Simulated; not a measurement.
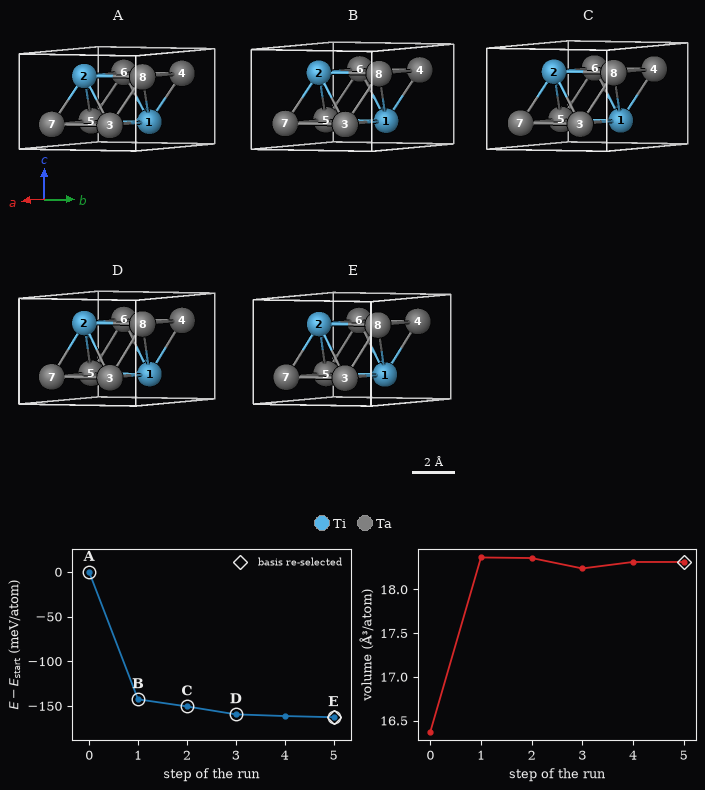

Frames of a relaxation of solid Ta3Ti (built on the Ni3Sn (D0_19)_194 type) (coarse preliminary run), marked on the history of the run. The picture is a ball-and-stick view of the cell of the calculation, seen from a free direction.

Case: Ni3Sn (D0_19) type (P6_3/mmc, No. 194).

Theory: DFT PBE, scalar-relativistic, plane waves, PAW. Set-up: plane-wave cutoff 420 eV; k-point mesh 6 × 6 × 4; occupations gaussian; smearing width 0.1 eV; no spin polarisation; cell and atoms relaxed; force threshold 0.04 eV/Å; at most 70 steps.

**What happens along the run?**

After 4 accepted moves (5 points after the start) the energy has fallen by 163 meV per atom. Largest force component: 0.068 eV/Å at the start, 0.0002 eV/Å at the end. The pressure goes from 24.11 to 0.04 GPa. The SCF was repeated once at an unchanged geometry on a basis and grid sized afresh for the cell, which shifted the energy by 1.3 meV per atom at most. No atom moves by more than 0.005 Å relative to the cell. The volume changes by +11.9 %, with a = b 5.733 → 5.789 Å (+1.0 %), c 4.602 → 5.049 Å (+9.7 %). Near-neighbour distances that change, for instance: Ti1–Ta4 2.832 → 3.027 Å, Ta3–Ta4 2.836 → 3.028 Å, Ta3–Ta5 2.861 → 2.893 Å, Ti1–Ta3 2.867 → 2.894 Å. The space group stays P6_3/mmc (No. 194). From step 0 to 1: volume +12.2 %, energy −143 meV per atom. From step 1 to 2: energy −8.0 meV per atom. From step 2 to 3: volume −0.6 %, energy −8.9 meV per atom. From step 3 to 5: volume +0.4 %, energy −3.2 meV per atom.

```csv
step,"E − E(0), meV/atom","largest force component, eV/Å","pressure, GPa","volume, Å³/atom",note
0,0.00,0.0681,24.11,16.373,
1,-142.51,0.0980,-0.27,18.366,
2,-150.48,0.0257,-0.31,18.359,
3,-159.34,0.0297,0.68,18.240,
4,-161.22,0.0001,-0.04,18.314,
5,-162.56,0.0002,0.04,18.314,"same geometry, new basis"
```

The PBE cell relaxation behind this (8 atoms in its input) took 39 s on one thread of Intel Xeon 6975P-C (Granite Rapids), with a peak memory of 0.52 GiB. The command was `dft run input.yaml --threads 1 --pin off --max-ram 2560MiB --backend cpu --events-out ev --progress --plain --runs-dir out`. The host was shared with other jobs. The program was a development build.
